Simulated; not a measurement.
# Lattice dynamics of ZrPbO3 (model cell, started as cubic perovskite with Zr in the octahedra), part 3 of 3

Task: relax ZrPbO3 (model cell, started as cubic perovskite with Zr in the octahedra), then find its harmonic phonons.

DFT LDA, scalar-relativistic, plane waves, PAW; PAW set soft_1.

So far. Step 5 (Tight relaxation, k-mesh 12×12×12): The forces vanish by symmetry and the pressure is -0.002 GPa, within the tolerances set. The cell now holds 13.87 Å³/atom. Step 6 (Modes at Γ): Before it was imposed, the acoustic sum rule was missed by 2.2e-5 eV/Å² and the charge sum rule by 0.0014 e. Small misses are needed for a sound result but don't prove that mesh and cutoff are converged. Against the first mesh the highest mode moved by +0.0 cm⁻¹. The relaxed cell has a = 4.108 Å (conventional setting).

## 7. Response at finite wavevector

Stability and thermal properties need the whole zone. Linear response on a 4×4×4 q mesh gives force constants as far as a supercell of that size would, and the tensors from the zone-centre run are typed in so that the long-range dipole term is interpolated apart.

The input, input.yaml:

```yaml
crystal:
  lattice:
    - [4.108431557, 0.0, 0.0]
    - [0.0, 4.108431557, 0.0]
    - [0.0, 0.0, 4.108431557]
  atoms:
    - { symbol: Pb, position: [0.0, 0.0, 0.0] }
    - { symbol: Zr, position: [0.5, 0.5, 0.5] }
    - { symbol: O, position: [0.5, 0.5, 0.0] }
    - { symbol: O, position: [0.5, 0.0, 0.5] }
    - { symbol: O, position: [0.0, 0.5, 0.5] }
kpoints:
  mp_grid: { grid: [12, 12, 12] }
hamiltonian:
  xc: lda
  pseudopotentials: { kind: paw, paw: { folder: soft_1 }, xc_functional: pbe }
scf:
  occupations: { method: fixed }
output:
  eigenvalues: true
phonons:
  method: dfpt
  qmesh: [4, 4, 4]
  temperatures: { t_max: 1000, t_step: 50 }
  qpath:
    path:
      - [[0.0, 0.0, 0.0], [0.0, 0.5, 0.0], [0.5, 0.5, 0.0], [0.0, 0.0, 0.0], [0.5, 0.5, 0.5], [0.0, 0.5, 0.0]]
      - [[0.5, 0.5, 0.5], [0.5, 0.5, 0.0]]
    npoints: 10
  non_analytic_term:
    high_frequency_dielectric_tensor: [[6.9289, 0.0, 0.0], [0.0, 6.9289, 0.0], [0.0, 0.0, 6.9289]]
    born_effective_charges:
      - { species: Pb, tensor: [[3.9224, 0.0, 0.0], [0.0, 3.9224, 0.0], [0.0, 0.0, 3.9224]] }
      - { species: Zr, tensor: [[5.9156, 0.0, 0.0], [0.0, 5.9156, 0.0], [0.0, 0.0, 5.9156]] }
      - { species: O, tensor: [[-2.4858, 0.0, 0.0], [0.0, -2.4858, 0.0], [0.0, 0.0, -4.8664]] }
      - { species: O, tensor: [[-2.4858, 0.0, 0.0], [0.0, -4.8664, 0.0], [0.0, 0.0, -2.4858]] }
      - { species: O, tensor: [[-4.8664, 0.0, 0.0], [0.0, -2.4858, 0.0], [0.0, 0.0, -2.4858]] }
    source: "zone-centre run at this cell"
```

The run is started by

```console
dft run input.yaml --threads 4 --pin off --max-ram 16384MiB --backend cpu --events-out ev --progress --plain --runs-dir out
```

Numbers of over 12 decimals in the logs are rounded to 6 here.

What it wrote:

```text
[...]
Crystal: 5 atoms, lattice volume = 69.347 Å³
Basis set: ecut = 420 eV, 1357 PW (Γ), exchange–correlation on 60×60×60 points (8 copies of the dense FFT grid, shifted against one another)
Bands: 27, of which v1, the nominal top of the filled ones, is band 22 counted from 1 (21 counted from 0)
Symmetry: 48 space group operations
k-points: 84 of 1728
[...]
SCF iter   1: F=—  HF=-17353.761290 eV  |F-HF|=—  |Δ(HF+E_count)|=         —  Δρ=5.74e-2  dr2=4.06e0  ethr=3.10e-3  ⟨swp⟩=4.5  Hψ=8355  notcnv=0  defer=205
[...]
SCF iter  11: F=-17352.257641 eV  HF=-17352.257641 eV  |F-HF|=0.00e0  |Δ(HF+E_count)|=  3.64e-12  Δρ=2.11e-8  dr2=2.06e-13  ethr=1.00e-12  ⟨swp⟩=11.6  Hψ=12885  notcnv=0
SCF 1 converged in 11 iterations: F = -17352.257641 eV  dr2 = 2.06e-13
[...]
NSCF: frozen V_eff on 84 k-points
[...]
DFPT response loops at q = (0, 0, 0) (fractional): preconditioner auto → none (the input reference at scf.mixing.eps_inf says where Resta's filter doesn't serve); β = 0.50; Broyden in place of MSR1
[...]
SCF converged after 11 iterations
Free energy (F): -17352.257641 eV
[...]
Internal energy: -17352.257641 eV  (E = F + TS)
E sigma→0 (E₀):  -17352.257641 eV
Fermi energy:    9.786113 eV
[...]
--- Band table (eV; the first three rows and the last of 84) ---
  k-point 0: bands = [... 18 lower, 8.6921, 9.4279, 9.4279, 9.4279, 13.5092, 13.5092, 13.5092, 16.3548, ... 1 higher]
  k-point 1: bands = [... 18 lower, 8.6745, 9.2114, 9.4125, 9.4125, 13.5120, 13.6604, 13.6604, 15.9185, ... 1 higher]
  k-point 2: bands = [... 18 lower, 8.6271, 8.7801, 9.3865, 9.3865, 13.5198, 14.0505, 14.0505, 15.0317, ... 1 higher]
  k-point 83: bands = [... 18 lower, 6.2055, 9.7360, 9.7360, 9.7360, 15.5405, 15.5405, 15.5405, 17.2421, ... 1 higher]
--- Phonons (Γ-DFPT): 4 representative perturbations + reference (Σ response iterations 13) ---
  ASR residual: 9.928e-6 → 0.000e0 eV/Å²; symmetrization residual: 2.023e-6 eV/Å²
  ASR residual per site (eV/Å²): 3.27e-6 5.32e-6 9.93e-6 9.93e-6 9.93e-6
[...]
--- Phonons (arbitrary-q DFPT): 10 irreducible q on the 4×4×4 mesh ---
  q = [0.0000, 0.0000, 0.0000] (star 1, of the zone-centre solve; hermiticity 2.35e-7, symmetrization 6.06e-13): -143.31 -143.31 -143.31 -0.00 0.00 0.00 27.72 27.72 27.72 152.58 152.58 152.58 575.33 575.33 575.33
  q = [0.0000, 0.0000, 0.2500] (star 6, 9 solved perturbations in 4536 linear systems a pass and spin channel, the states on 588 of 1728 k-point pairs; hermiticity 1.95e-7, symmetrization 1.62e-13): -104.58 -104.58 28.37 28.37 74.76 87.41 118.29 118.29 157.30 157.30 169.66 348.49 573.40 573.40 747.36
[...]
q = [0.0000, 0.2500, -0.5000] (star 12, 15 solved perturbations on 588 of 1728 k-point pairs; hermiticity 1.90e-7, symmetrization 8.51e-15): -134.04 -70.39 -68.25 -41.54 108.87 123.49 155.32 163.90 199.55 245.25 282.56 367.59 568.42 615.44 801.40
[...]
sum rule: each row above includes the acoustic sum rule's correction from the zone centre's row sums; it moved no ω² by more than (0.41 cm⁻¹)²
  mesh force constants: q→R imaginary residual 1.43e-18; ASR residual 9.928e-6 → 0.000e0 eV/Å²; symmetrization residual 2.487e-14 eV/Å²
  interpolated dispersion: 63 rows × 15 modes
  density of states and harmonic sums: on the 16×16×16 q-mesh, interpolated from the force constants of a 4×4×4 supercell (with the dipole–dipole term of supplied tensors)
  largest difference from the sums on the solved wave vectors: F 4.42e-2 eV, S 6.28e-5 and C_V 1.88e-5 eV/K
  zero-point energy: 0.220577 eV/cell   skipped modes (ω ≤ 0): 642, of them read as no rigid motion or as one in doubt: 639 (3.878e0 modes/cell left out, lowest -192.97 cm⁻¹)   left out of the sums: 2.59e-1 of the cell's modes: C_V's classical limit lies that fraction below 3 k_B per atom; for a crystal, a wire or a layer, F and S can be off by more, and a phonons.interpolated_qmesh denser along its periods is the remedy for the sampling
```

Elapsed: 40 min, on 4 threads of Arm Neoverse V1, shared host; peak memory 6.9 GiB; 2.6 h of CPU time.

Numbers from this step:

```
sum-rule residual before enforcement                    : 9.93e-6 eV/Å²
lowest frequency on the path                            : -193.0 cm⁻¹
highest frequency on the path or at a solved wavevector : 857.7 cm⁻¹
lowest mode on the q mesh (acoustic modes at Γ apart)   : -193.0 cm⁻¹
```

Frequencies (cm⁻¹) solved at each irreducible wavevector; negative means imaginary. Frequencies by wavevector, by row:

```tsv
q in reciprocal lattice units	star	mode 1	mode 2	mode 3	mode 4	mode 13	mode 14	mode 15
0 0 0	1	-143.3	-143.3	-143.3	0	575.3	575.3	575.3
0 0 0.25	6	-104.6	-104.6	28.4	28.4	573.4	573.4	747.4
0 0 -0.5	3	-58.6	-58.6	35	35	571	571	773
0 0.25 0.25	12	-133.3	-79.9	-68.1	18	571.1	609.6	777.9
0 0.25 -0.5	12	-134	-70.4	-68.2	-41.5	568.4	615.4	801.4
0 -0.5 -0.5	3	-187.3	-99.5	-99.5	-17.9	565.5	629.8	827.5
0.25 0.25 0.25	8	-121.7	-115.8	-115.8	-11.9	605.5	605.5	803.9
0.25 0.25 -0.5	12	-143.2	-119.6	-93.4	-55.8	601.4	616	823.7
0.25 -0.5 -0.5	6	-190.1	-135.1	-135.1	-40.7	603.1	624.7	843.5
-0.5 -0.5 -0.5	1	-193	-193	-193	-55.1	619.6	619.6	857.7
```

Interpolated from a 4×4×4 q mesh, with the LO-TO term (at Γ the limit along the path; where Γ stands inside the path, tables give the limit on arrival). The phonon branches at the labelled points (cm⁻¹):

```tsv
point	branch 1	branch 2	branch 3	branch 4	branch 12	branch 13	branch 14	branch 15
Γ	-143	-143	0	0	320	575	575	708
X	-59	-59	35	35	382	571	571	773
M	-187	-100	-100	-18	353	566	630	828
Γ	-143	-143	0	0	320	575	575	708
R	-193	-193	-193	-55	303	620	620	858
X	-59	-59	35	35	382	571	571	773
jump to R	-193	-193	-193	-55	303	620	620	858
M	-187	-100	-100	-18	353	566	630	828
```

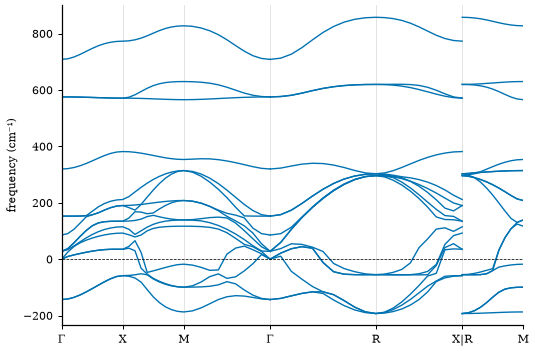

Phonon branches along the path.

The phonon density of states has structure finer than the step of the table below, so its rows give means over 50 cm⁻¹, whole bins alone (the curve runs from -195 to 855 cm⁻¹). Peaks (cm⁻¹: height): -95.0: 0.0354, -55.0: 0.0407, 145.0: 0.0320, 205.0: 0.0316, 355.0: 0.0305, 575.0: 0.0499, 615.0: 0.0341.

Tetrahedra on a 16×16×16 mesh, mean over bins of 10 cm-1. Interpolated from a 4×4×4 q mesh. Phonon density of states against wavenumber; means over each step:

```tsv
wavenumber (cm⁻¹)	phonon density of states (1/cm⁻¹/cell)
-150	0.0145
-100	0.0278
-50	0.0276
0	0.00923
50	0.0200
100	0.0195
150	0.0260
200	0.0283
250	0.0272
300	0.0178
350	0.0181
400	7.1e-4
450	0
500	0
550	0.00629
600	0.0309
650	0.00286
700	2.9e-4
750	0.00399
800	0.0112
```

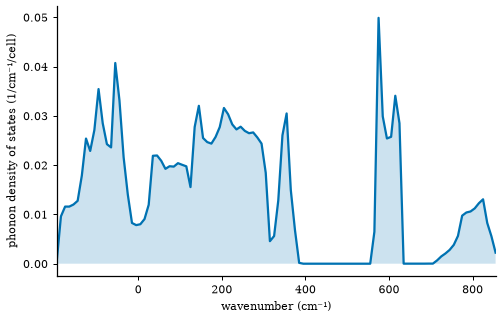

Phonon density of states, plotted against wavenumber.

The partial phonon density of states has structure finer than the step of the table below, so its rows give means over 50 cm⁻¹, whole bins alone (the curve runs from -201 to 892 cm⁻¹). Peaks (cm⁻¹: height): O -125.4: 0.0208, 211.6: 0.0188, 349.1: 0.0191, 576.1: 0.0333, 617.3: 0.0306, 816.8: 0.0119; Pb -49.8: 0.0317, 39.6: 0.0119; Zr 135.9: 0.0130, 170.3: 0.0142, 294.1: 0.0152, 356.0: 0.00661.

Phonopy on the run's constants, 13x13x13 mesh, Gaussian sigma 7.8 cm-1. Interpolated from a 4×4×4 q mesh. The partial phonon density of states by wavenumber; means over each step; values in 1/cm⁻¹/cell:

```tsv
wavenumber (cm⁻¹)	O	Pb	Zr
-150	0.0132	0.00134	7.8e-5
-100	0.0156	0.0115	1.6e-4
-50	0.00644	0.0225	3.5e-4
0	0.00191	0.00488	3.3e-4
50	0.00810	0.0105	0.00198
100	0.0103	0.00433	0.00504
150	0.0127	0.00169	0.0119
200	0.0161	0.00124	0.0103
250	0.0141	0.00109	0.0120
300	0.00672	6.6e-4	0.0109
350	0.0125	2.0e-4	0.00466
400	6.6e-4	6.2e-6	5.3e-4
450	0	0	0
500	0	0	0
550	0.00688	0	3.5e-4
600	0.0283	0	7.9e-4
650	0.00369	0	2.3e-5
700	3.3e-4	1.6e-6	3.4e-5
750	0.00387	1.3e-5	2.0e-4
800	0.0106	1.5e-5	2.3e-4
850	0.00465	5.5e-7	5.3e-5
```

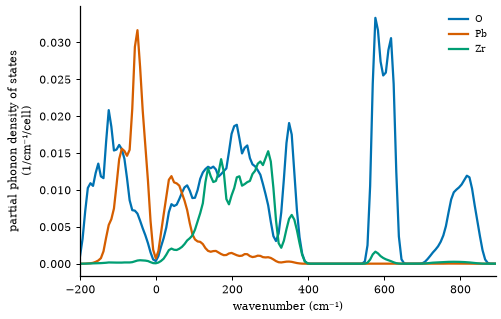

Partial phonon density of states, plotted against wavenumber.

Symmetry leaves 10 wavevectors to solve. The lowest mode among them, the acoustic zeros apart, lies at q = (-0.5, -0.5, -0.5) and is imaginary, 193.0i cm⁻¹, so the energy falls along it.

## 8. Results

| Item | Value |
| --- | --- |
| space group after relaxation (within 0.01 Å) | Pm-3m |
| volume per atom | 13.9 Å³ |
| gap on the k-mesh | 2.37 eV |
| highest optical mode at the zone centre (no LO-TO term) | 575 cm⁻¹ |
| top of the zone-centre spectrum with the field | 708 cm⁻¹ |
| lowest optical zone-centre mode | -143 cm⁻¹ |
| mean high-frequency dielectric constant | 6.93 |
| largest Born charge (third of the trace) | 5.92 e |
| lowest mode on the q mesh (acoustic modes at Γ apart) | -193 cm⁻¹ |
| highest frequency on the path or at a solved wavevector | 858 cm⁻¹ |
| imaginary modes on the 4×4×4 q mesh | yes |

In words: Modes are clearly imaginary (beyond 10i cm⁻¹) at 10 of the 10 irreducible wavevectors, most at q = (-0.5, -0.5, -0.5) (193.0i cm⁻¹), so this structure is not a minimum of the energy. Without the field, the optical modes at Γ span -143 to 575 cm⁻¹ (negative means imaginary). The highest mode in this list at Γ, 575.3 cm⁻¹, is mostly motion of O (95 % of the kinetic energy). With the macroscopic field of the longitudinal modes the top of the zone-centre spectrum lies at 708 cm⁻¹, against 575 cm⁻¹ without it. Among the real modes, the strongest infrared line is at 575 cm⁻¹. Spin-orbit coupling is left out, which can matter for the heavy elements here. The PAW files were made for PBE and serve the other functionals too. The starting cell was built on a prototype and not taken from a measurement, so the phase need not exist. These are harmonic frequencies at zero temperature: anharmonic shifts, linewidths and thermal expansion are left out.

[Logs are printed without paths, hosts, clocks, repeated set-up lines and the standing remarks that a program may print on its own settings, such as how far it seeks lower states.]

[Hosts, paths, dates, database ids (printed as entryN), source tags and the programs' standing remarks are cut or masked in the printed files.]
